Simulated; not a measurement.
# Band structure of 1T-MgF₂ monolayer in an electric field

1T-MgF₂ monolayer, with a = 3.095 Å in the plane. Calculated with the PBE functional (a plane-wave cutoff of 420 eV and 18 × 18 × 1 k-points). The field stands at right angles to the layer. Each panel has its zero at its own valence-band top.

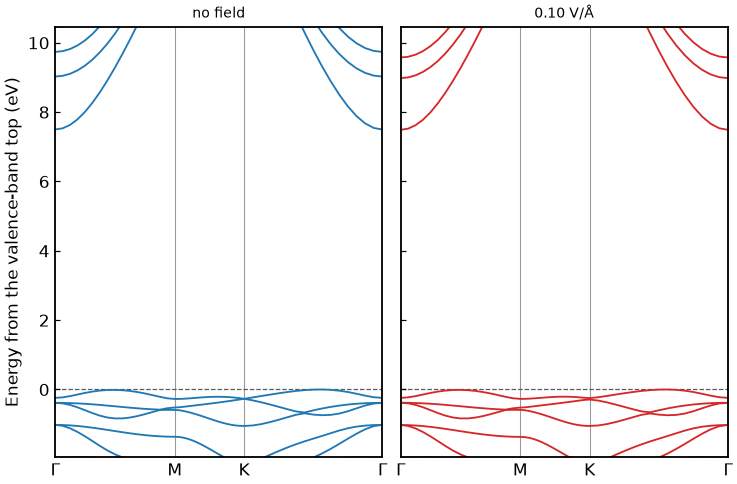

```
   field  gap on the path (eV)  smallest vertical gap (eV)                                     valence top  conduction bottom
no field                  7.50                        7.74  between Γ and K (about 44 % of the way from Γ)                  Γ
0.10 V/Å                  7.49                        7.73  between Γ and K (about 44 % of the way from Γ)                  Γ
```

The gap on this path changes by less than 0.01 eV. Gaps from PBE tend to fall short of measured ones, often by a third or more.

Measured cost of the runs behind these results (PBE-D3(BJ), MgF2, 3 atoms, k-mesh 18×18×1, cutoff 420 eV), all on 2 threads of AMD EPYC 7B13 (Zen 3), shared host:

| run | wall time |
| --- | --- |
| SCF, bands and DOS | 14 s |
| SCF and bands | 7.3 s |
